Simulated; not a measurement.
# C on Al(110): change of the work function

Aim: the work function of Al(110) at several coverages of C (longbridge site), and the dipole that each adsorbate carries.

Calculated with an electronic-structure code; plane-wave DFT, PBE, built-in PAW, in the first sound run; inputs show where later runs differ.

## (1) The starting structure

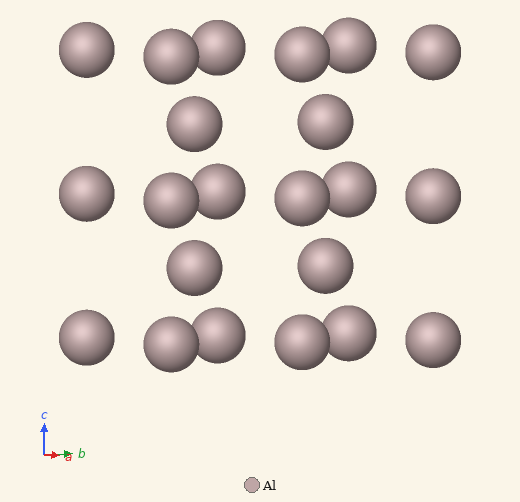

The starting structure, seen from the side, with the c axis up (aluminium light grey). 1×2×1 cells are drawn. Some periodic images of atoms are drawn too.

The cell holds 5 atoms: 5 Al. Cell: a = 4.050 Å, b = 2.864 Å, c = 23.728 Å, α = 90.0°, β = 90.0°, γ = 90.0°. Vacuum lies along c.

## (2) The clean slab

The bare slab comes first, as the zero from which every change is counted. The two lowest layers are held at bulk places and the upper ones relax. The dipole correction removes the false field that a one-sided slab makes across the periodic vacuum, so each face gets a flat vacuum level of its own.

input.yaml

```yaml
crystal:
  lattice:
    - [4.05, 0.0, 0.0]
    - [0.0, 2.8637824638, 0.0]
    - [0.0, 0.0, 23.7275649276]
  atoms:
    - { symbol: Al, position: [0.0, 0.0, 0.3793056737] }
    - { symbol: Al, position: [0.5, 0.5, 0.4396528368] }
    - { symbol: Al, position: [0.0, 0.0, 0.5] }
    - { symbol: Al, position: [0.5, 0.5, 0.5603471632] }
    - { symbol: Al, position: [0.0, 0.0, 0.6206943263] }
kpoints:
  mp_grid: { grid: [8, 10, 1] }
hamiltonian:
  xc: pbe
scf:
  occupations: { method: fermi_dirac, width: 0.1 }
  convergence: { dr2_threshold: 1.0e-08 }
efield:
  axis: 3
  dipole_correction: true
  ramp_position: 0.97
  ramp_width: 0.06
relax:
  f_tol: 0.02
  max_steps: 60
  constraints: [{ sites: [0, 1] }]
output:
  write_potential: true
  write_density: true
  volumetric_format: npy
```

Run with:

```
$ dft run input.yaml --threads 4 --pin off --max-ram 6144MiB --backend cpu --events-out ev --progress --plain --runs-dir out
```

Numbers of over 12 decimals in the logs are rounded to 6 here.

The log of the run:

```text
Engine: dft, aarch64-unknown-linux-gnu
Pseudopotentials: kind: paw
Pseudopotential: Al, paw, valence charge 3, recommended cutoff 420 eV (normal), Al.paw
Functional definition: PBE
  parameter kappa = 0.804
  parameter beta = 0.066725
  exchange = pbe_x(kappa = kappa, mu = beta*pi^2/3)
  correlation = pbe_c(beta = beta)
Crystal: 5 atoms, lattice volume = 275.200 Å³
Basis set: ecut = 420 eV, 5383 PW (Γ), exchange–correlation on 60×40×320 points (8 copies of the dense FFT grid, shifted against one another)
Bands: 13, of which v1, the nominal top of the filled ones, is band 8 counted from 1 (7 counted from 0)
Symmetry: 4 space group operations
k-points: 30 of 80
Non-local potential: Al, projectors of the file, l = 0: 2, l = 1: 2, l = 2: 1
PAW form: soft (Blöchl's): semilocal exchange-correlation on the pseudo side does not see the compensation charge
PAW one-centre angular grid: Al, 110 points (default); XC on 64 Gauss nodes
Initial density: superposition of atomic densities (neutral atoms: chi_scale 0, normalization atom), corrected by the library's trained network
Initial wavefunctions: pseudopotential atomic-orbital guess
Functional: x = pbe(κ = 0.804, μ = 0.219515), c = pbe(β = 0.066725)
SCF iter   1: F=—  HF=-2686.120360 eV  |F-HF|=—  |Δ(HF+E_count)|=         —  Δρ=1.03e-3  dr2=5.06e-3  ethr=1.77e-3  p=0.000 e·Å  D=8.51e-15 V/Å  ΔV_dip=-0.00 eV  dr2_dipole=9.03e-11  V_vac-E_F(+/−)=3.92/3.92 eV  ⟨swp⟩=8.9  Hψ=3210  notcnv=0
efield: sawtooth ramp at fractional position 0.9700 (set: `efield.ramp_position`, or a place that a band, a saddle search or an elastic batch's reference lends), width 0.0600; the density the first Hamiltonian is built on has a dipole p = 0.000 e·Å; the dipole correction subtracts the counter field D = 8.51e-15 V/Å, which shifts the + side's vacuum level by -0.00 eV against the − side's; the planar-averaged density in the ramp window peaks in size at 5.3e-6 e/Å³
preconditioner: auto → LDOS  [metal: Δε(μ)=0.036 eV  Ē_g=6.210 eV  σ=0.100 eV  W_gap=0.09  n_scr=22 (ndim 8)  ℏωp=8.7 eV  f_vac=0.557  D(μ)=2.53/eV (n_scr^D=8)  β→1.0]
SCF iter   2: F=—  HF=-2686.120757 eV  |F-HF|=—  |Δ(HF+E_count)|=   3.98e-4  Δρ=2.65e-4  dr2=3.50e-4  ethr=3.37e-5  p=0.000 e·Å  D=1.17e-5 V/Å  ΔV_dip=-0.00 eV  dr2_dipole=5.25e-12  V_vac-E_F(+/−)=3.98/3.98 eV  ⟨swp⟩=2.4  Hψ=909  notcnv=0
SCF iter   3: F=—  HF=-2686.120885 eV  |F-HF|=—  |Δ(HF+E_count)|=   1.27e-4  Δρ=7.90e-5  dr2=3.11e-5  ethr=2.34e-6  p=0.000 e·Å  D=4.50e-6 V/Å  ΔV_dip=-0.00 eV  dr2_dipole=3.13e-11  V_vac-E_F(+/−)=3.99/3.99 eV  ⟨swp⟩=2.5  Hψ=681  notcnv=0
SCF iter   4: F=—  HF=-2686.120982 eV  |F-HF|=—  |Δ(HF+E_count)|=   9.73e-5  Δρ=2.01e-5  dr2=1.89e-6  ethr=2.07e-7  p=0.000 e·Å  D=7.17e-7 V/Å  ΔV_dip=-0.00 eV  dr2_dipole=1.03e-11  V_vac-E_F(+/−)=3.98/3.98 eV  ⟨swp⟩=2.6  Hψ=662  notcnv=0
SCF iter   5: F=—  HF=-2686.120991 eV  |F-HF|=—  |Δ(HF+E_count)|=   9.33e-6  Δρ=5.24e-6  dr2=1.43e-7  ethr=1.26e-8  p=0.000 e·Å  D=1.89e-7 V/Å  ΔV_dip=-0.00 eV  dr2_dipole=4.85e-13  V_vac-E_F(+/−)=3.99/3.99 eV  ⟨swp⟩=2.6  Hψ=642  notcnv=0
SCF iter   6: F=-2686.120991 eV  HF=-2686.120991 eV  |F-HF|=1.02e-8  |Δ(HF+E_count)|=   2.37e-7  Δρ=9.00e-7  dr2=5.63e-9  ethr=6.67e-11  p=-0.000 e·Å  D=-3.85e-8 V/Å  ΔV_dip=0.00 eV  dr2_dipole=1.56e-13  V_vac-E_F(+/−)=3.99/3.99 eV  ⟨swp⟩=7.9  Hψ=2832  notcnv=0
SCF 1 converged in 6 iterations: F = -2686.120991 eV  dr2 = 5.63e-9
  greatest PAW one-centre occupation: 0.484 electrons in one spin orbital (limit 2), on the Al atom at site 0 (counted from 0), in its partial waves of l = 0
relax step   1: F+E_penalty+E_count = -2686.12099146 eV  Δ(F+E_penalty+E_count) = +0.000e0 eV  max|allowed force component| = 2.224e-1 eV/Å  Δτ_max = 0.0000 Å  (6 SCF iters, accepted)
Initial density: handed on by an earlier stage of this run
Initial wavefunctions: those handed on with the density
iter 1 solved again at ethr=5.03e-5 eV; its pass at ethr=3.10e-3 eV (dr2=7.55e-3 eV) is discarded
SCF iter   1: F=—  HF=-2686.134088 eV  |F-HF|=—  |Δ(HF+E_count)|=         —  Δρ=1.00e-3  dr2=9.92e-3  ethr=5.03e-5  p=-0.000 e·Å  D=-4.09e-8 V/Å  ΔV_dip=0.00 eV  dr2_dipole=5.54e-5  V_vac-E_F(+/−)=4.01/4.01 eV  ⟨swp⟩=2.4  Hψ=2332  notcnv=0
efield: sawtooth ramp at fractional position 0.9700 (set: `efield.ramp_position`, or a place that a band, a saddle search or an elastic batch's reference lends), width 0.0600; the density the first Hamiltonian is built on has a dipole p = -0.000 e·Å; the dipole correction subtracts the counter field D = -4.09e-8 V/Å, which shifts the + side's vacuum level by +0.00 eV against the − side's; the planar-averaged density in the ramp window peaks in size at 6.0e-8 e/Å³
eigensolver tolerance schedule calibrated: the retry pair's looser diagonalisation under-reported the residual by θ = 0.24 (0.13/decade); ethr = c·dr2/N_el runs at the constant in force after the calibration composes with the one it found (an armed cap, an earlier calibration), c = 5.6e-2
preconditioner: auto → LDOS  [metal: Δε(μ)=0.046 eV  Ē_g=6.256 eV  σ=0.100 eV  W_gap=0.11  n_scr=22 (ndim 8)  ℏωp=8.7 eV  f_vac=0.561  D(μ)=2.44/eV (n_scr^D=8)  β→1.0]
SCF iter   2: F=—  HF=-2686.132290 eV  |F-HF|=—  |Δ(HF+E_count)|=   1.80e-3  Δρ=4.77e-4  dr2=1.52e-3  ethr=3.70e-5  p=0.001 e·Å  D=8.03e-4 V/Å  ΔV_dip=-0.02 eV  dr2_dipole=6.26e-6  V_vac-E_F(+/−)=3.97/3.99 eV  ⟨swp⟩=2.3  Hψ=659  notcnv=0
SCF iter   3: F=—  HF=-2686.132244 eV  |F-HF|=—  |Δ(HF+E_count)|=   4.56e-5  Δρ=9.00e-5  dr2=6.88e-5  ethr=5.68e-6  p=-0.000 e·Å  D=-2.07e-4 V/Å  ΔV_dip=0.00 eV  dr2_dipole=1.23e-6  V_vac-E_F(+/−)=4.00/3.99 eV  ⟨swp⟩=2.1  Hψ=647  notcnv=0
SCF iter   4: F=—  HF=-2686.132351 eV  |F-HF|=—  |Δ(HF+E_count)|=   1.06e-4  Δρ=1.97e-5  dr2=2.40e-6  ethr=2.57e-7  p=-0.000 e·Å  D=-1.62e-4 V/Å  ΔV_dip=0.00 eV  dr2_dipole=2.43e-7  V_vac-E_F(+/−)=4.00/3.99 eV  ⟨swp⟩=2.2  Hψ=659  notcnv=0
SCF iter   5: F=—  HF=-2686.132359 eV  |F-HF|=—  |Δ(HF+E_count)|=   8.47e-6  Δρ=4.75e-6  dr2=1.39e-7  ethr=8.95e-9  p=-0.000 e·Å  D=-2.08e-4 V/Å  ΔV_dip=0.00 eV  dr2_dipole=7.13e-9  V_vac-E_F(+/−)=4.00/3.99 eV  ⟨swp⟩=2.7  Hψ=686  notcnv=0
SCF iter   6: F=—  HF=-2686.132359 eV  |F-HF|=—  |Δ(HF+E_count)|=   8.33e-8  Δρ=1.46e-6  dr2=1.43e-8  ethr=3.73e-11  p=-0.000 e·Å  D=-2.13e-4 V/Å  ΔV_dip=0.01 eV  dr2_dipole=2.72e-10  V_vac-E_F(+/−)=4.00/3.99 eV  ⟨swp⟩=10.1  Hψ=2723  notcnv=0
SCF iter   7: F=-2686.132359 eV  HF=-2686.132359 eV  |F-HF|=2.96e-9  |Δ(HF+E_count)|=   3.93e-8  Δρ=2.75e-7  dr2=2.85e-10  ethr=3.73e-11  p=-0.000 e·Å  D=-2.15e-4 V/Å  ΔV_dip=0.01 eV  dr2_dipole=1.17e-11  V_vac-E_F(+/−)=4.00/3.99 eV  ⟨swp⟩=9.1  Hψ=2400  notcnv=0
SCF 2 converged in 7 iterations: F = -2686.132359 eV  dr2 = 2.85e-10
relax step   2: F+E_penalty+E_count = -2686.13235942 eV  Δ(F+E_penalty+E_count) = -1.137e-2 eV  max|allowed force component| = 5.198e-2 eV/Å  Δτ_max = 0.0966 Å  (7 SCF iters, accepted)
SCF iter   1: F=—  HF=-2686.132749 eV  |F-HF|=—  |Δ(HF+E_count)|=         —  Δρ=2.18e-4  dr2=6.63e-4  ethr=1.63e-5  p=-0.000 e·Å  D=-2.15e-4 V/Å  ΔV_dip=0.01 eV  dr2_dipole=6.07e-6  V_vac-E_F(+/−)=4.00/3.99 eV  ⟨swp⟩=2.0  Hψ=1260  notcnv=0
efield: sawtooth ramp at fractional position 0.9700 (set: `efield.ramp_position`, or a place that a band, a saddle search or an elastic batch's reference lends), width 0.0600; the density the first Hamiltonian is built on has a dipole p = -0.000 e·Å; the dipole correction subtracts the counter field D = -2.15e-4 V/Å, which shifts the + side's vacuum level by +0.01 eV against the − side's; the planar-averaged density in the ramp window peaks in size at 4.4e-8 e/Å³
preconditioner: auto → LDOS  [metal: Δε(μ)=0.042 eV  Ē_g=6.244 eV  σ=0.100 eV  W_gap=0.11  n_scr=22 (ndim 8)  ℏωp=8.7 eV  f_vac=0.559  D(μ)=2.43/eV (n_scr^D=8)  β→1.0]
SCF iter   2: F=—  HF=-2686.132604 eV  |F-HF|=—  |Δ(HF+E_count)|=   1.45e-4  Δρ=1.00e-4  dr2=6.41e-5  ethr=4.42e-6  p=-0.000 e·Å  D=-2.57e-4 V/Å  ΔV_dip=0.01 eV  dr2_dipole=5.03e-7  V_vac-E_F(+/−)=4.00/3.99 eV  ⟨swp⟩=2.6  Hψ=824  notcnv=0
SCF iter   3: F=—  HF=-2686.132729 eV  |F-HF|=—  |Δ(HF+E_count)|=   1.26e-4  Δρ=2.11e-5  dr2=5.35e-6  ethr=4.27e-7  p=-0.000 e·Å  D=-1.19e-4 V/Å  ΔV_dip=0.00 eV  dr2_dipole=4.51e-7  V_vac-E_F(+/−)=4.00/3.99 eV  ⟨swp⟩=2.4  Hψ=618  notcnv=0
SCF iter   4: F=—  HF=-2686.132737 eV  |F-HF|=—  |Δ(HF+E_count)|=   8.19e-6  Δρ=4.92e-6  dr2=2.79e-7  ethr=3.57e-8  p=-0.000 e·Å  D=-1.40e-4 V/Å  ΔV_dip=0.00 eV  dr2_dipole=3.34e-9  V_vac-E_F(+/−)=4.00/3.99 eV  ⟨swp⟩=2.3  Hψ=637  notcnv=0
SCF iter   5: F=-2686.132738 eV  HF=-2686.132738 eV  |F-HF|=1.76e-8  |Δ(HF+E_count)|=   7.77e-8  Δρ=1.23e-6  dr2=6.58e-9  ethr=6.67e-11  p=-0.000 e·Å  D=-1.19e-4 V/Å  ΔV_dip=0.00 eV  dr2_dipole=7.75e-12  V_vac-E_F(+/−)=3.99/3.99 eV  ⟨swp⟩=8.2  Hψ=2887  notcnv=0
SCF 3 converged in 5 iterations: F = -2686.132738 eV  dr2 = 6.58e-9
relax step   3: F+E_penalty+E_count = -2686.13273755 eV  Δ(F+E_penalty+E_count) = -3.781e-4 eV  max|allowed force component| = 1.131e-2 eV/Å  Δτ_max = 0.0135 Å  (5 SCF iters, accepted)
NSCF: frozen V_eff on 30 k-points
the band table was solved once a step of the walk had ended and its energy, with any forces and stress, was formed, with the checks that follow a solve (3656 applications of the Hamiltonian). They found nothing against the state; the energy, forces and stress were not computed again (output.eigenvalues in the input reference)
WARN: The output density's exchange-correlation potential varies sharply where the density is thin. Do not read a vacuum level from v_tot or v_xc, or from such a field of the output density. On a cell that repeats whose density bears no net charge and no dipole along the vacuum's axis use v_es (v_loc + v_h of the components); under efield.dipole_correction with no amplitude use v_es + v_field, which holds any externa [...]
SCF converged after 5 iterations
Free energy (F): -2686.132738 eV
Harris-Foulkes:  -2686.132738 eV  (|F-HF|=1.76e-8)
Internal energy: -2686.055265 eV  (E = F + TS)
E sigma→0 (E₀):  -2686.094001 eV
Entropy (-TS):   -0.077473 eV (-15.495 meV/atom)
Fermi energy:    -0.324241 eV
Dipole field:    D = -0.000116 V/Å  (p = -0.000176 e·Å, saw-weighted, corrected)
Work function:   Φ+ = 3.9949 eV   Φ− = 3.9922 eV
Levels:          The Fermi level and band energies are counted from a zero that moves with the ramp; work functions are not
--- Per-component energies (eV) ---
  E_band       = -67.037371
  E_kinetic    = 106.992727
  E_local      = -3316.049869  (includes V_loc(G=0)·N_el)
  E_nonlocal   = 52.541009
  E_hartree    = 1623.450359
  E_xc         = -194.584552
  E_vxc        = -139.262450  (∫ρ·V_xc dr)
  E_paw        = -2336.476095  (= ΣΔE_a)
  E_vpaw       = -18.159634  (= ΣTr[D̂ρ^β])
  E_aug_tail   = -0.000011  (compensation charges beyond the density's cutoff)
  E_efield     = 0.000000  (sawtooth field / dipole correction)
  E_vefield    = -0.000037  (∫n·V_field dr)
  E_ewald      = 1378.071166
  E_smearing   = -0.077473  (= −TS)
  E_closure    = -0.000000  (closes the sum)
  Σ components = -2686.132738   (vs F -2686.132738, Δ=0.00e0)
--- Forces (eV/Å), atoms counted from 1 ---
  atom   1  Al     0.00000000     0.00000000     0.17191758
  atom   2  Al     0.00000000     0.00000000    -0.17258226
  atom   3  Al     0.00000000     0.00000000     0.01131119
  atom   4  Al     0.00000000     0.00000000    -0.00776656
  atom   5  Al     0.00000000     0.00000000    -0.00286376
  max |Σ_I F_I| component: 1.62e-5 eV/Å
--- Band table (eV; the first three rows and the last of 30) ---
  k-point 0: bands = [... 4 lower, -2.8147, -1.4319, -1.2153, -1.0817, 0.3482, 1.3723, 1.7080, 3.0230, ... 1 higher]
  k-point 1: bands = [... 4 lower, -2.6498, -1.2646, -1.0505, -0.9199, 0.5134, 1.5375, 1.8516, 2.8769, ... 1 higher]
  k-point 2: bands = [... 4 lower, -2.1548, -0.8722, -0.5560, -0.4821, 0.4493, 0.9403, 1.7353, 2.0325, ... 1 higher]
  k-point 29: bands = [... 4 lower, -3.0322, -3.0114, -2.8411, -1.7330, -1.0960, -0.0187, 0.3412, 0.5050, ... 1 higher]
--- Relaxed structure (3 steps of the walk, 3 accepted, 0 SCFs on fresh bases) ---
  F+E_penalty+E_count = -2686.13273755 eV   max|allowed force component| = 1.131e-2 eV/Å
  atoms:
    - { symbol: Al, position: [0.0, 0.0, 0.3793056737] }
    - { symbol: Al, position: [0.5, 0.5, 0.4396528368] }
    - { symbol: Al, position: [0.0, 0.0, 0.498766] }
    - { symbol: Al, position: [0.5, 0.5, 0.560974] }
    - { symbol: Al, position: [0.0, 0.0, 0.616776] }
```

The job ended after 13 s (4 threads of Arm Neoverse N1, shared host; peak memory 0.5 GiB).

The steps of the relaxation:

```
step  energy less that of the first step (eV)  largest force component (eV/Å)
   1                                   0.0000                          0.2224
   2                                  -0.0114                          0.0520
   3                                  -0.0117                          0.0113
```

The run keeps the 4 symmetry operations that it works with, so distortions that break them were not tested.

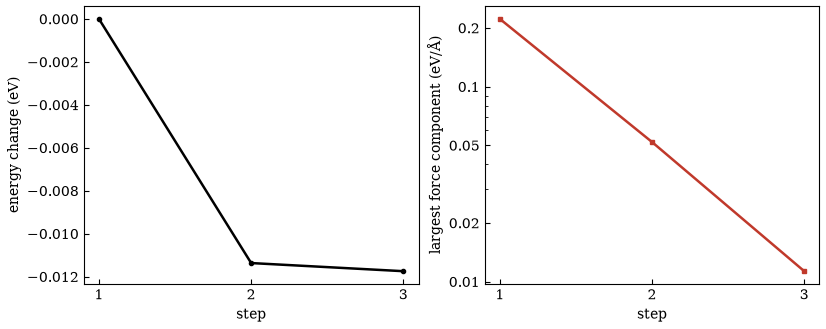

Energy and largest force along the relaxation.

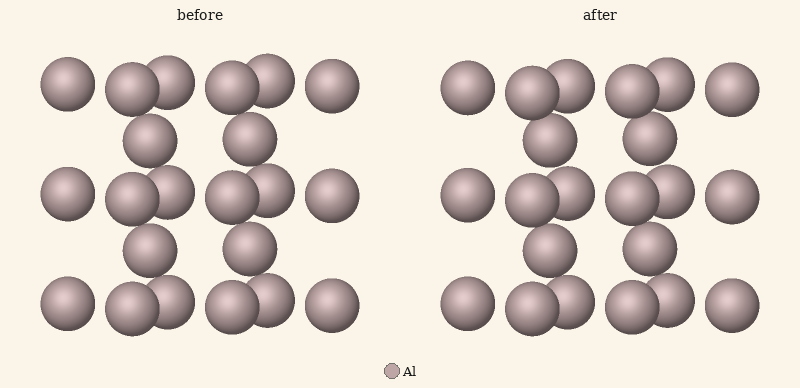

The structure before and after the relaxation, drawn at the same scale.

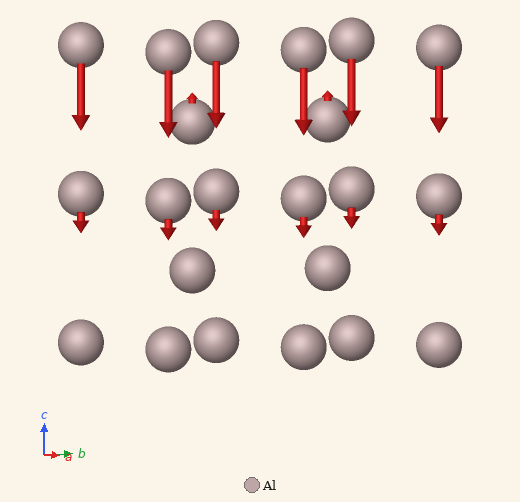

Displacements in the relaxation, exaggerated; the longest in the cell stands for 0.09 Å. 1×2×1 cells are drawn. Some periodic images of atoms are drawn too.

The atoms that moved most (Å):

```
atom     dx     dy      dz  length
 Al5  0.000  0.000  -0.093   0.093
 Al3  0.000  0.000  -0.029   0.029
 Al4  0.000  0.000   0.015   0.015
```

Final coordinates:

```xyz
5
Lattice="4.0500 0.0000 0.0000 0.0000 2.8638 0.0000 0.0000 0.0000 23.7276" Properties=species:S:1:pos:R:3
Al    0.0000    0.0000    9.0000
Al    2.0250    1.4319   10.4319
Al    0.0000    0.0000   11.8345
Al    2.0250    1.4319   13.3105
Al    0.0000    0.0000   14.6346
```

Numbers from this step:

- energy at zero smearing: -2686.0940 eV
- work function, upper face: 3.995 eV
- dipole along the normal: -1.76e-4 e·Å

Running mean over 1.432 Å of the planar mean; the ramp of the sawtooth is left out. Electron's electrostatic potential energy less the Fermi level against z:

```
z (Å)  electron's electrostatic potential energy less the Fermi level (eV)
    3                                                                 3.99
    4                                                                 3.99
    5                                                                 3.99
    6                                                                 3.95
    7                                                                 3.59
    8                                                                0.664
    9                                                                -3.65
   10                                                                -4.67
   11                                                                -4.82
   12                                                                -4.64
   13                                                                -4.67
   14                                                                -4.99
   15                                                                -2.40
   16                                                                 2.24
   17                                                                 3.82
   18                                                                 3.98
   19                                                                 3.99
   20                                                                 3.99
```

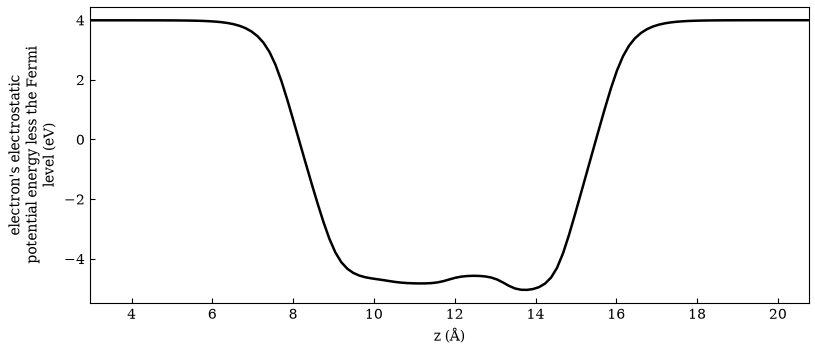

Electron's electrostatic potential energy less the Fermi level against z.

The relaxation took 3 steps and lowered the energy by 0.012 eV; the largest force on the free atoms ends at 0.011 eV/Å.

The work function of the upper face is 3.99 eV.

[end of part 1 of 6]

[Logs are printed without paths, hosts, clocks, repeated set-up lines and the standing remarks that a program may print on its own settings, such as how far it seeks lower states.]

[Hosts, paths, dates, database ids (printed as entryN), source tags and the programs' standing remarks are cut or masked in the printed files.]

[Maps of the electrostatic potential energy from the program leave out the sawtooth potential of an applied field or a dipole correction, so their vacuum need not be flat; planar profiles and work functions include it.]
